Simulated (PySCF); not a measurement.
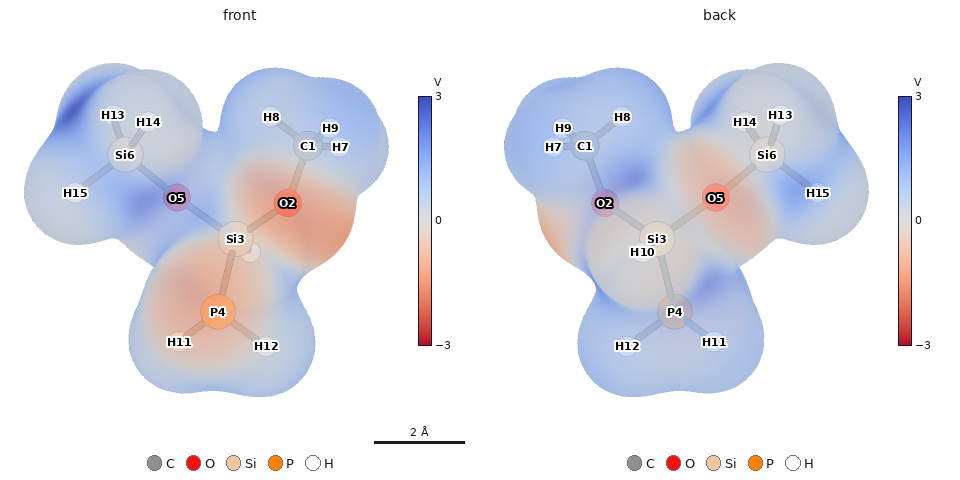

CH$_{9}$O$_{2}$PSi$_{2}$. The molecular electrostatic potential painted on the density surface at 0.004 e/bohr³, seen from the front and from behind; the colour scale runs from red (negative) to blue (positive).

Geometry: GFN2-xTB.

The calculation used PySCF 2.14.0, PBE0/pcSseg-1, SCF density, gas phase, non-relativistic.

```yaml
atoms:
  - { symbol: C, position_ang: [1.6836, 1.5736, 0.0205] }
  - { symbol: O, position_ang: [1.5071, 0.1991, 0.2076] }
  - { symbol: Si, position_ang: [0.4029, -0.7347, -0.5196] }
  - { symbol: P, position_ang: [0.5039, -2.5482, 0.7581] }
  - { symbol: O, position_ang: [-1.0708, -0.0570, -0.4671] }
  - { symbol: Si, position_ang: [-2.2914, 0.6044, 0.3723] }
  - { symbol: H, position_ang: [2.2659, 1.7594, -0.8845] }
  - { symbol: H, position_ang: [0.7187, 2.0772, -0.0700] }
  - { symbol: H, position_ang: [2.2212, 1.9654, 0.8843] }
  - { symbol: H, position_ang: [0.5920, -0.8308, -1.9669] }
  - { symbol: H, position_ang: [-0.3451, -3.2885, -0.0451] }
  - { symbol: H, position_ang: [1.6344, -3.0656, 0.1532] }
  - { symbol: H, position_ang: [-2.8798, 1.5286, -0.5947] }
  - { symbol: H, position_ang: [-1.7616, 1.3079, 1.5406] }
  - { symbol: H, position_ang: [-3.1854, -0.4828, 0.7619] }
```

### Which sites attract a positive test charge, and which a negative one?

A positive charge is drawn to the negative regions and a negative charge to the positive ones. The most negative region (about −1.4 V, or −32 kcal/mol for a unit charge) lies over O2, the most positive (about +2.4 V, or +55 kcal/mol for a unit charge) over Si6. O2 is a likely acceptor of a hydrogen bond.

### What dipole moment does the calculation give?

Its dipole moment is 1.45 D.

The PBE0/pcSseg-1 NMR shielding run behind this (15 atoms in its input) took 76 s of wall time on one thread (processor not recorded).
